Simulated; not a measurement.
The calculation's input:

```
crystal:
  periodic: [false, false, false]
  atoms:
    - {symbol: Sn, position_ang: [-0.443704, -0.890754, 0.645669]}
    - {symbol: O, position_ang: [1.084485, 1.333219, -0.633134]}
    - {symbol: H, position_ang: [-1.722049, -1.874850, 1.207777]}
    - {symbol: H, position_ang: [0.497887, -1.686411, -0.521349]}
    - {symbol: H, position_ang: [0.385247, -0.115700, 1.903209]}
    - {symbol: H, position_ang: [0.148397, 1.502705, -0.806004]}
    - {symbol: F, position_ang: [-1.446347, 0.488277, -0.300967]}
    - {symbol: H, position_ang: [1.496183, 1.243614, -1.495203]}
basis:
  gaussian: {orbitals: def2-TZVPP}
hamiltonian: {xc: pbe0, dispersion: d4}
output: {orbitals: {seedname: orbitals}}
```

Launched as:

```sh
dft run in.yaml --threads 4 --pin off --events-out ev --progress --plain --max-ram 9574MiB
```

The product side of a reaction path; geometry: PBE0-D4/def2-TZVP; core potentials replace the inner electrons of Sn.

The calculation used RKS PBE0-D4/def2-TZVPP.

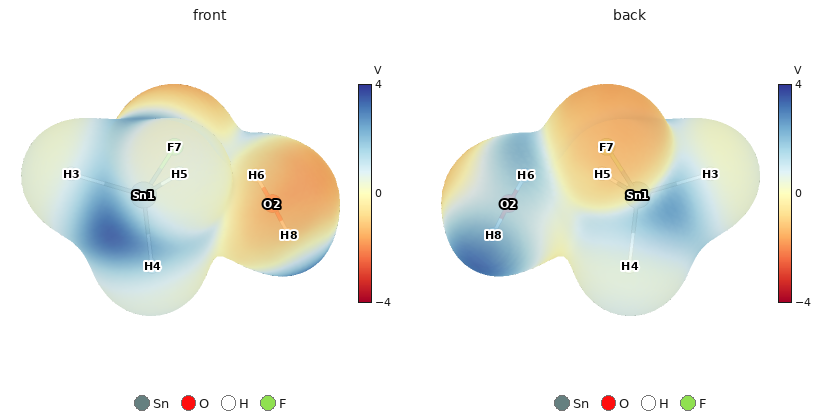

FH3Sn···H2O. The electrostatic potential painted on the density surface at 0.004 e/bohr³, seen from the front and from behind; the colour scale runs from red (negative) to blue (positive).

Which sites attract a positive test charge, and which a negative one?

Answer. A positive charge is drawn to the negative regions and a negative charge to the positive ones. The most negative region (about −1.7 V) lies over O2, the most positive (about +3.3 V) over Sn1 and H8. O2 is a likely acceptor of a hydrogen bond.

Cost: the PBE0-D4/def2-TZVPP run behind this (8 atoms in its input) needed 1.5 s of wall time on 4 threads of Intel Xeon. The host was shared, so the time is rough. The program was a development build.
